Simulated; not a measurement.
# Single-point calculation of PaAs3 (part 1 of 2)

The run: single-point calculation of PaAs3 (4 atoms in the cell). Method and program: DFT, RPBE, plane waves, PAW, Ueff = 3 eV on Pa f.

The structure was built on a prototype by a generator; it need not be a known phase. The run did not end well. Figures and captions count atoms from 1; the log counts them from 0 in places.

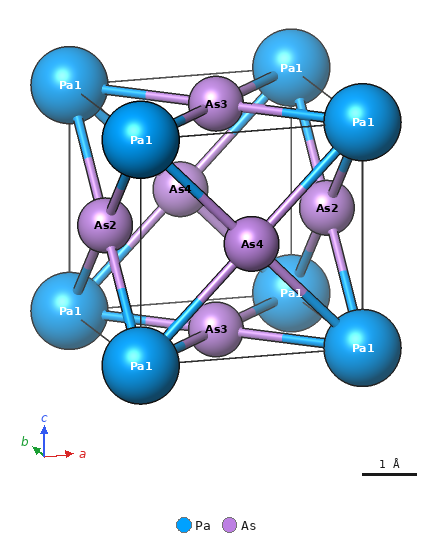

The structure as given in the input (ball-and-stick view of the cell of the calculation, seen slightly off an axis; atoms are numbered from 1 in the order of the input).

### Input file
```yaml
crystal:
  lattice:
    - [4.3903360487, 0.0, 0.0]
    - [0.0, 4.3903360487, 0.0]
    - [0.0, 0.0, 4.3903360487]
  atoms:
    - { symbol: Pa, position: [0.0, 0.0, 0.0], spin: 2.0 }
    - { symbol: As, position: [0.0, 0.5, 0.5] }
    - { symbol: As, position: [0.5, 0.5, 0.0] }
    - { symbol: As, position: [0.5, 0.0, 0.5] }
basis:
  ecutwfc: "250 eV"
  ecutrho_ratio: 4
kpoints:
  mp_grid: { grid: [6, 6, 6] }
hamiltonian:
  xc: rpbe
  hubbard: { sites: [{ species: Pa, l: f, u_eff: 3.0 }] }
scf:
  occupations: { method: methfessel_paxton, width: 0.001 }
output:
  forces: true
  stress: true
magnetization:
  spin_polarized: true
```

Launch command:
```bash
dft run input.yaml --threads 2 --pin off --max-ram 3072MiB --backend cpu --events-out ev --progress --plain --runs-dir out
```

### Output
```
Warning: basis.ecutwfc = 250 eV is below the records' recommended 420 eV, and the density's cutoff is lower with it unless basis.ecutrho_ratio is high enough to keep the records' density cutoff: compare with a run at a higher cutoff
Warning: basis.ecutrho_ratio = 4 (ecutrho = 1000 eV) is below the records' recommended 1680 eV
Pa: projections on atomic orbitals take those of the free atom [Xe 4f14 5d10] 5f2 6s2 6p6 6d1 7s2, of charge +0.00 (hamiltonian.pseudopotentials.projection_atoms); the dataset's partial waves leave at most 6.5e-5 of an orbital's norm unspanned inside its sphere
As: projections on atomic orbitals take those of the free atom [Ar] 3d10 4s2 4p3, of charge +0.00 (hamiltonian.pseudopotentials.projection_atoms); the dataset's partial waves leave at most 1.7e-6 of an orbital's norm unspanned inside its sphere
band count auto-derived: 39, from the close of a first SCF at 36 (N_el = 58.0; filled up to band 29; 36 by the electrons, moments and atoms)
Engine: dft, aarch64-unknown-linux-gnu
Pseudopotentials: kind: paw
Pseudopotential: Pa, paw, valence charge 13, recommended cutoff 420 eV (normal), Pa.paw
Pseudopotential: As, paw, valence charge 15, recommended cutoff 420 eV (normal), As.paw
Functional definition: RPBE
  parameter kappa = 0.804
  parameter beta = 0.06672455060314922
  exchange = rpbe_x(kappa = kappa, mu = beta*pi^2/3)
  correlation = pbe_c(beta = beta)
Crystal: 4 atoms, lattice volume = 84.624 Å³
Basis set: ecut = 250 eV, 751 PW (Γ), exchange–correlation on 48×48×48 points (8 copies of the dense FFT grid, shifted against one another)
Bands: 36, of which v1, the nominal top of the filled ones, is band 29 counted from 1 (28 counted from 0)
Symmetry: 48 space group operations
Space group: Pm-3m (ITA 221), of the structure as read, at distance tolerance 4.4e-5 Å
Magnetic group: BNS 221.92 (UNI 1594), of the structure as read, at distance tolerance 4.4e-5 Å
k-points: 20 of 216
Non-local potential: Pa, projectors of the file, l = 0: 3, l = 1: 2, l = 2: 2, l = 3: 3
Non-local potential: As, projectors of the file, l = 0: 2, l = 1: 2, l = 2: 3, l = 3: 1
PAW form: soft (Blöchl's): semilocal exchange-correlation on the pseudo side does not see the compensation charge
PAW frozen core: Pa, regenerated for the run's functional, and the local potential with it (the file was generated under x = pbe(κ = 0.804, μ = 0.2195149727645171), c = pbe(β = 0.06672455060314922))
PAW frozen core: As, regenerated for the run's functional, and the local potential with it (the file was generated under x = pbe(κ = 0.804, μ = 0.2195149727645171), c = pbe(β = 0.06672455060314922))
PAW one-centre angular grid: Pa, 590 points (default); XC on 64 Gauss nodes
PAW one-centre angular grid: As, 590 points (default); XC on 64 Gauss nodes
Initial density: superposition of atomic densities (chi_scale 0.1, normalization cell, long waves kept (reshape's long-wave potential 0.00 eV rms))
Starting moments: Σ|m| = 2 μB on 1 of 4 sites
Initial wavefunctions: pseudopotential atomic-orbital guess
Functional: x = rpbe, c = pbe(β = 0.06672455060314922)
SCF iter   1: F=—  HF=-28249.985785 eV  |F-HF|=—  |Δ(HF+E_count)|=         —  Δρ=2.43e-2 (↑1.93e-2 ↓2.43e-2)  dr2=2.27e0  dr2_m=1.31e-1  M=1.111 μB ∫|m|=1.257 μB  β_m=0.30  ethr=3.10e-3  ⟨swp⟩=4.5  Hψ=4939  notcnv=0
preconditioner: auto → Resta (q_TF=auto, 2.562 Å⁻¹)  ε∞=9.1  [insulator: Δε(μ)=0.016 eV  Ē_g=6.334 eV  σ=0.001 eV  W_gap=0.79  n_scr=26 (ndim 8)  ℏωp=18.1 eV  f_vac=0.000  D(μ)=74.37/eV (n_scr^D=2896)  ε∞_Penn≈9.1]
spin=Collinear: Resta preconditioning applied to the charge; magnetization (m = ρ↑ − ρ↓) channel mixes plain (no charge-response kernel on spin).
SCF iter   2: F=—  HF=-28249.599383 eV  |F-HF|=—  |Δ(HF+E_count)|=   3.86e-1  S|Δr|=    0.00e0  Δρ=1.87e-2 (↑1.87e-2 ↓1.65e-2)  dr2=6.69e-1  dr2_m=1.14e-1  M=0.833 μB ∫|m|=0.941 μB  β_m=0.30  ethr=3.10e-3  ⟨swp⟩=2.7  Hψ=2928  notcnv=0  defer=49
SCF iter   3: F=—  HF=-28249.533033 eV  |F-HF|=—  |Δ(HF+E_count)|=   6.63e-2  S|Δr|=    0.00e0  Δρ=1.30e-2 (↑1.30e-2 ↓1.15e-2)  dr2=2.85e-1  dr2_m=6.30e-2  M=0.800 μB ∫|m|=0.870 μB  β_m=0.30  ethr=1.15e-3  ⟨swp⟩=3.0  Hψ=2667  notcnv=0  defer=64
SCF iter   4: F=—  HF=-28249.525167 eV  |F-HF|=—  |Δ(HF+E_count)|=   7.87e-3  S|Δr|=    0.00e0  Δρ=7.47e-3 (↑6.30e-3 ↓7.47e-3)  dr2=5.76e-2  dr2_m=2.84e-2  M=0.769 μB ∫|m|=0.873 μB  β_m=0.30  ethr=4.91e-4  ⟨swp⟩=2.6  Hψ=2975  notcnv=0  defer=67
SCF iter   5: F=—  HF=-28249.549035 eV  |F-HF|=—  |Δ(HF+E_count)|=   2.39e-2  S|Δr|=    0.00e0  Δρ=6.82e-3 (↑6.82e-3 ↓5.47e-3)  dr2=9.99e-3  dr2_m=2.83e-2  M=0.657 μB ∫|m|=0.749 μB  β_m=0.30  ethr=9.94e-5  ⟨swp⟩=3.2  Hψ=2977  notcnv=0  defer=70
SCF iter   6: F=—  HF=-28249.575784 eV  |F-HF|=—  |Δ(HF+E_count)|=   2.67e-2  S|Δr|=    0.00e0  Δρ=6.22e-3 (↑6.22e-3 ↓4.27e-3)  dr2=1.40e-2  dr2_m=2.07e-2  M=0.602 μB ∫|m|=0.692 μB  β_m=0.30  ethr=1.72e-5  ⟨swp⟩=2.6  Hψ=2797  notcnv=0  defer=70
SCF iter   7: F=—  HF=-28249.590073 eV  |F-HF|=—  |Δ(HF+E_count)|=   1.43e-2  S|Δr|=    0.00e0  Δρ=3.76e-3 (↑2.54e-3 ↓3.76e-3)  dr2=9.11e-3  dr2_m=6.90e-3  M=0.657 μB ∫|m|=0.710 μB  β_m=0.30  ethr=1.72e-5  ⟨swp⟩=2.8  Hψ=2835  notcnv=0  defer=66
SCF iter   8: F=—  HF=-28249.598244 eV  |F-HF|=—  |Δ(HF+E_count)|=   8.17e-3  S|Δr|=    0.00e0  Δρ=2.74e-3 (↑2.16e-3 ↓2.74e-3)  dr2=1.29e-3  dr2_m=4.58e-3  M=0.657 μB ∫|m|=0.688 μB  β_m=0.30  ethr=1.57e-5  ⟨swp⟩=2.4  Hψ=1798  notcnv=0  defer=62
SCF iter   9: F=—  HF=-28249.603421 eV  |F-HF|=—  |Δ(HF+E_count)|=   5.18e-3  S|Δr|=    0.00e0  Δρ=3.10e-3 (↑3.10e-3 ↓2.13e-3)  dr2=2.33e-3  dr2_m=5.23e-3  M=0.602 μB ∫|m|=0.637 μB  β_m=0.30  ethr=2.23e-6  ⟨swp⟩=2.6  Hψ=2466  notcnv=0  defer=62
Mixer restart at iter 9: flushing history
spin-set hold released at iteration 9 (site moments contracting): the magnetisation degrees of freedom join the quasi-Newton model from the next iteration; the mixer history was flushed
SCF iter  10: F=—  HF=-28249.606738 eV  |F-HF|=—  |Δ(HF+E_count)|=   3.32e-3  S|Δr|=    0.00e0  Δρ=2.63e-3 (↑2.09e-3 ↓2.63e-3)  dr2=9.12e-4  dr2_m=4.25e-3  M=0.602 μB ∫|m|=0.629 μB  β_m=0.65  ethr=2.23e-6  ⟨swp⟩=2.7  Hψ=1838  notcnv=0  defer=62
SCF iter  11: F=—  HF=-28249.612388 eV  |F-HF|=—  |Δ(HF+E_count)|=   5.65e-3  S|Δr|=    0.00e0  Δρ=3.12e-3 (↑3.12e-3 ↓2.57e-3)  dr2=1.18e-3  dr2_m=6.05e-3  M=0.481 μB ∫|m|=0.531 μB  β_m=0.82  ethr=1.57e-6  ⟨swp⟩=3.0  Hψ=2143  notcnv=0  defer=63
SCF iter  12: F=—  HF=-28249.621760 eV  |F-HF|=—  |Δ(HF+E_count)|=   9.37e-3  S|Δr|=    0.00e0  Δρ=4.90e-3 (↑4.90e-3 ↓3.33e-3)  dr2=4.44e-3  dr2_m=1.28e-2  M=0.259 μB ∫|m|=0.426 μB  β_m=0.91  ethr=1.57e-6  ⟨swp⟩=2.9  Hψ=2081  notcnv=0  defer=63  recentre
SCF iter  13: F=—  HF=-28249.623200 eV  |F-HF|=—  |Δ(HF+E_count)|=   1.44e-3  S|Δr|=    0.00e0  Δρ=4.82e-3 (↑4.82e-3 ↓3.09e-3)  dr2=5.45e-3  dr2_m=1.18e-2  M=0.259 μB ∫|m|=0.412 μB  β_m=0.96  ethr=1.57e-6  ⟨swp⟩=2.0  Hψ=1683  notcnv=0  defer=63
SCF iter  14: F=—  HF=-28249.619328 eV  |F-HF|=—  |Δ(HF+E_count)|=   3.87e-3  S|Δr|=    0.00e0  Δρ=3.97e-3 (↑3.97e-3 ↓2.76e-3)  dr2=3.31e-3  dr2_m=8.55e-3  M=0.370 μB ∫|m|=0.407 μB  β_m=0.98  ethr=1.57e-6  ⟨swp⟩=3.1  Hψ=2255  notcnv=0  defer=63
SCF iter  15: F=—  HF=-28249.609961 eV  |F-HF|=—  |Δ(HF+E_count)|=   9.37e-3  S|Δr|=    0.00e0  Δρ=2.32e-3 (↑2.32e-3 ↓1.64e-3)  dr2=6.10e-3  dr2_m=2.53e-3  M=0.602 μB ∫|m|=0.604 μB  β_m=0.99  ethr=1.57e-6  ⟨swp⟩=3.0  Hψ=2918  notcnv=0  defer=64
SCF iter  16: F=—  HF=-28249.609565 eV  |F-HF|=—  |Δ(HF+E_count)|=   3.97e-4  S|Δr|=    0.00e0  Δρ=2.78e-3 (↑2.78e-3 ↓1.73e-3)  dr2=4.74e-3  dr2_m=3.66e-3  M=0.602 μB ∫|m|=0.608 μB  β_m=0.40  ethr=1.57e-6  ⟨swp⟩=2.8  Hψ=2139  notcnv=0  defer=65
SCF iter  17: F=—  HF=-28249.607199 eV  |F-HF|=—  |Δ(HF+E_count)|=   2.37e-3  S|Δr|=    0.00e0  Δρ=3.05e-3 (↑3.05e-3 ↓2.16e-3)  dr2=2.24e-3  dr2_m=5.12e-3  M=0.602 μB ∫|m|=0.613 μB  β_m=0.71  ethr=1.57e-6  ⟨swp⟩=2.5  Hψ=1926  notcnv=0  defer=65
SCF iter  18: F=—  HF=-28249.602192 eV  |F-HF|=—  |Δ(HF+E_count)|=   5.01e-3  S|Δr|=    0.00e0  Δρ=3.88e-3 (↑3.88e-3 ↓2.86e-3)  dr2=2.86e-3  dr2_m=8.61e-3  M=0.602 μB ∫|m|=0.618 μB  β_m=0.35  ethr=1.57e-6  ⟨swp⟩=2.6  Hψ=1947  notcnv=0  defer=66
SCF iter  19: F=—  HF=-28249.609742 eV  |F-HF|=—  |Δ(HF+E_count)|=   7.55e-3  S|Δr|=    0.00e0  Δρ=2.42e-3 (↑2.42e-3 ↓1.90e-3)  dr2=5.78e-4  dr2_m=3.54e-3  M=0.602 μB ∫|m|=0.613 μB  β_m=0.88  ethr=1.57e-6  ⟨swp⟩=3.2  Hψ=2551  notcnv=0  defer=66
SCF iter  20: F=—  HF=-28249.614834 eV  |F-HF|=—  |Δ(HF+E_count)|=   5.09e-3  S|Δr|=    0.00e0  Δρ=2.76e-3 (↑2.76e-3 ↓1.97e-3)  dr2=1.42e-3  dr2_m=4.13e-3  M=0.481 μB ∫|m|=0.504 μB  β_m=0.94  ethr=9.96e-7  ⟨swp⟩=3.0  Hψ=2957  notcnv=0  defer=67
SCF iter  21: F=—  HF=-28249.620226 eV  |F-HF|=—  |Δ(HF+E_count)|=   5.39e-3  S|Δr|=    0.00e0  Δρ=3.41e-3 (↑3.41e-3 ↓2.92e-3)  dr2=1.28e-3  dr2_m=7.44e-3  M=0.370 μB ∫|m|=0.414 μB  β_m=0.97  ethr=9.96e-7  ⟨swp⟩=2.8  Hψ=2109  notcnv=0  defer=67
SCF iter  22: F=—  HF=-28249.622605 eV  |F-HF|=—  |Δ(HF+E_count)|=   2.38e-3  S|Δr|=    0.00e0  Δρ=4.36e-3 (↑4.36e-3 ↓3.36e-3)  dr2=2.27e-3  dr2_m=1.12e-2  M=0.269 μB ∫|m|=0.376 μB  β_m=0.49  ethr=9.96e-7  ⟨swp⟩=2.5  Hψ=1781  notcnv=0  defer=64
SCF iter  23: F=—  HF=-28249.626904 eV  |F-HF|=—  |Δ(HF+E_count)|=   4.30e-3  S|Δr|=    0.00e0  Δρ=3.92e-3 (↑3.92e-3 ↓2.83e-3)  dr2=2.36e-3  dr2_m=8.61e-3  M=0.259 μB ∫|m|=0.344 μB  β_m=0.43  ethr=9.96e-7  ⟨swp⟩=2.7  Hψ=1977  notcnv=0  defer=64
SCF iter  24: F=—  HF=-28249.634829 eV  |F-HF|=—  |Δ(HF+E_count)|=   7.93e-3  S|Δr|=    0.00e0  Δρ=3.61e-3 (↑3.61e-3 ↓2.03e-3)  dr2=6.10e-3  dr2_m=5.79e-3  M=0.259 μB ∫|m|=0.304 μB  β_m=0.44  ethr=9.96e-7  ⟨swp⟩=2.9  Hψ=2261  notcnv=0  defer=65
SCF iter  25: F=—  HF=-28249.622288 eV  |F-HF|=—  |Δ(HF+E_count)|=   1.25e-2  S|Δr|=    0.00e0  Δρ=2.89e-3 (↑2.89e-3 ↓2.42e-3)  dr2=8.13e-4  dr2_m=5.21e-3  M=0.370 μB ∫|m|=0.410 μB  β_m=0.72  ethr=9.96e-7  ⟨swp⟩=3.2  Hψ=2926  notcnv=0  defer=65
SCF iter  26: F=—  HF=-28249.636869 eV  |F-HF|=—  |Δ(HF+E_count)|=   1.46e-2  S|Δr|=    0.00e0  Δρ=3.15e-3 (↑3.15e-3 ↓1.85e-3)  dr2=4.21e-3  dr2_m=4.57e-3  M=0.259 μB ∫|m|=0.298 μB  β_m=0.49  ethr=9.96e-7  ⟨swp⟩=3.2  Hψ=2992  notcnv=0  defer=65
SCF iter  27: F=—  HF=-28249.623177 eV  |F-HF|=—  |Δ(HF+E_count)|=   1.37e-2  S|Δr|=    0.00e0  Δρ=2.60e-3 (↑2.60e-3 ↓2.10e-3)  dr2=4.83e-4  dr2_m=4.15e-3  M=0.370 μB ∫|m|=0.401 μB  β_m=0.93  ethr=9.96e-7  ⟨swp⟩=3.2  Hψ=2998  notcnv=0  defer=64
SCF iter  28: F=—  HF=-28249.627074 eV  |F-HF|=—  |Δ(HF+E_count)|=   3.90e-3  S|Δr|=    0.00e0  Δρ=3.78e-3 (↑3.78e-3 ↓2.61e-3)  dr2=2.51e-3  dr2_m=7.69e-3  M=0.259 μB ∫|m|=0.348 μB  β_m=0.59  ethr=8.33e-7  ⟨swp⟩=2.6  Hψ=2134  notcnv=0  defer=63
SCF iter  29: F=—  HF=-28249.632140 eV  |F-HF|=—  |Δ(HF+E_count)|=   5.07e-3  S|Δr|=    0.00e0  Δρ=4.07e-3 (↑4.07e-3 ↓2.31e-3)  dr2=1.12e-2  dr2_m=7.15e-3  M=0.259 μB ∫|m|=0.300 μB  β_m=0.14  ethr=8.33e-7  ⟨swp⟩=3.1  Hψ=2931  notcnv=0  defer=63
SCF iter  30: F=—  HF=-28249.640402 eV  |F-HF|=—  |Δ(HF+E_count)|=   8.26e-3  S|Δr|=    0.00e0  Δρ=2.48e-3 (↑2.48e-3 ↓1.48e-3)  dr2=3.06e-3  dr2_m=2.80e-3  M=0.259 μB ∫|m|=0.287 μB  β_m=0.18  ethr=8.33e-7  ⟨swp⟩=3.0  Hψ=2953  notcnv=0  defer=63
SCF iter  31: F=—  HF=-28249.651829 eV  |F-HF|=—  |Δ(HF+E_count)|=   1.14e-2  S|Δr|=    0.00e0  Δρ=3.10e-3 (↑3.10e-3 ↓2.75e-3)  dr2=2.10e-2  dr2_m=4.93e-3  M=0.102 μB ∫|m|=0.233 μB  β_m=0.08  ethr=8.33e-7  ⟨swp⟩=3.9  Hψ=3418  notcnv=0  defer=65  recentre
SCF iter  32: F=—  HF=-28249.658277 eV  |F-HF|=—  |Δ(HF+E_count)|=   6.45e-3  S|Δr|=    0.00e0  Δρ=2.23e-3 (↑1.79e-3 ↓2.23e-3)  dr2=1.99e-2  dr2_m=1.51e-3  M=0.102 μB ∫|m|=0.218 μB  β_m=0.30  ethr=8.33e-7  ⟨swp⟩=3.3  Hψ=3032  notcnv=0  defer=67
SCF iter  33: F=—  HF=-28249.655900 eV  |F-HF|=—  |Δ(HF+E_count)|=   2.38e-3  S|Δr|=    0.00e0  Δρ=2.07e-3 (↑2.07e-3 ↓2.05e-3)  dr2=1.68e-2  dr2_m=1.93e-3  M=0.102 μB ∫|m|=0.221 μB  β_m=0.45  ethr=8.33e-7  ⟨swp⟩=3.0  Hψ=2497  notcnv=0  defer=67
SCF iter  34: F=—  HF=-28249.647847 eV  |F-HF|=—  |Δ(HF+E_count)|=   8.05e-3  S|Δr|=    0.00e0  Δρ=2.90e-3 (↑2.90e-3 ↓5.15e-4)  dr2=1.84e-2  dr2_m=1.42e-3  M=0.102 μB ∫|m|=0.196 μB  β_m=0.62  ethr=8.33e-7  ⟨swp⟩=3.5  Hψ=2991  notcnv=0  defer=68
SCF iter  35: F=—  HF=-28249.656129 eV  |F-HF|=—  |Δ(HF+E_count)|=   8.28e-3  S|Δr|=    0.00e0  Δρ=1.59e-3 (↑1.59e-3 ↓1.39e-3)  dr2=6.98e-4  dr2_m=1.61e-3  M=0.069 μB ∫|m|=0.201 μB  β_m=0.76  ethr=8.33e-7  ⟨swp⟩=3.7  Hψ=3116  notcnv=0  defer=67
SCF iter  36: F=—  HF=-28249.656475 eV  |F-HF|=—  |Δ(HF+E_count)|=   3.46e-4  S|Δr|=    0.00e0  Δρ=7.61e-4 (↑7.61e-4 ↓3.10e-4)  dr2=4.95e-4  dr2_m=1.54e-4  M=0.046 μB ∫|m|=0.142 μB  β_m=0.79  ethr=8.33e-7  ⟨swp⟩=3.2  Hψ=3012  notcnv=0  defer=68
SCF iter  37: F=—  HF=-28249.659188 eV  |F-HF|=—  |Δ(HF+E_count)|=   2.71e-3  S|Δr|=    0.00e0  Δρ=2.91e-4 (↑2.27e-4 ↓2.91e-4)  dr2=4.09e-4  dr2_m=1.52e-5  M=0.046 μB ∫|m|=0.104 μB  β_m=0.82  ethr=8.33e-7  ⟨swp⟩=3.3  Hψ=2955  notcnv=0  defer=68
SCF iter  38: F=—  HF=-28249.659139 eV  |F-HF|=—  |Δ(HF+E_count)|=   4.97e-5  S|Δr|=    0.00e0  Δρ=2.67e-4 (↑2.67e-4 ↓1.95e-4)  dr2=1.51e-5  dr2_m=3.91e-5  M=0.046 μB ∫|m|=0.084 μB  β_m=0.81  ethr=7.06e-7  ⟨swp⟩=2.7  Hψ=2031  notcnv=0  defer=68
SCF iter  39: F=—  HF=-28249.659179 eV  |F-HF|=—  |Δ(HF+E_count)|=   4.01e-5  S|Δr|=    0.00e0  Δρ=8.51e-5 (↑8.51e-5 ↓4.40e-5)  dr2=2.82e-6  dr2_m=3.07e-6  M=0.046 μB ∫|m|=0.101 μB  β_m=0.87  ethr=2.61e-8  ⟨swp⟩=2.8  Hψ=2869  notcnv=0  defer=68
SCF iter  40: F=—  HF=-28249.659183 eV  |F-HF|=—  |Δ(HF+E_count)|=   4.36e-6  S|Δr|=    0.00e0  Δρ=3.00e-5 (↑3.00e-5 ↓1.75e-5)  dr2=2.84e-7  dr2_m=4.21e-7  M=0.046 μB ∫|m|=0.098 μB  β_m=0.94  ethr=4.86e-9  ⟨swp⟩=2.2  Hψ=2396  notcnv=0  defer=68
SCF iter  41: F=-28249.659184 eV  HF=-28249.659184 eV  |F-HF|=6.18e-10  |Δ(HF+E_count)|=   7.20e-7  S|Δr|=    0.00e0  Δρ=4.34e-6 (↑2.50e-6 ↓4.34e-6)  dr2=1.34e-8  dr2_m=8.03e-9  M=0.046 μB ∫|m|=0.097 μB  ethr=1.72e-10  ⟨swp⟩=6.5  Hψ=6197  notcnv=0
SCF 1, on 36 bands, converged in 41 iterations: F = -28249.659184 eV; the run's SCF on all bands comes behind
  greatest PAW one-centre occupation: 0.999 electrons in one spin orbital (limit 2), on the As atom at site 1 (counted from 0), in its partial waves of l = 2
The result of the SCF on 36 bands, without a stress, told ahead of the SCF on all bands, whose result is the run's:
SCF converged after 41 iterations
Magnetization: 0.0463 μB (29.0231 up, 28.9769 down)
Absolute magnetization: 0.0960 μB (∫|ρ↑−ρ↓|, with the PAW one-centre terms)
Spin contamination: 0.0016 ħ² per cell (⟨S²⟩ above its minimum at these occupations)
Per-site moments (μB) at R_I (Å): [(0.06696216380752745, 1.2805800115859531), (-0.0060015429764003906, 1.2805800115859531), (-0.006001542976400417, 1.2805800115859531), (-0.006001542976400618, 1.2805800115859531)]
Free energy (F): -28249.659184 eV
Harris-Foulkes:  -28249.659184 eV  (|F-HF|=6.18e-10)
Internal energy: -28249.659184 eV  (E = F + TS)
E sigma→0 (E₀):  -28249.659184 eV
Entropy (-TS):   -0.000000 eV (-0.000 meV/atom)
Fermi energy:    14.937612 eV
```

The run behind this (4 atoms in its input) was stopped at its time limit after 61 s of wall time on 2 threads of Arm Neoverse V1, with a peak memory of 0.68 GiB. The host was shared, and the program was a development build.
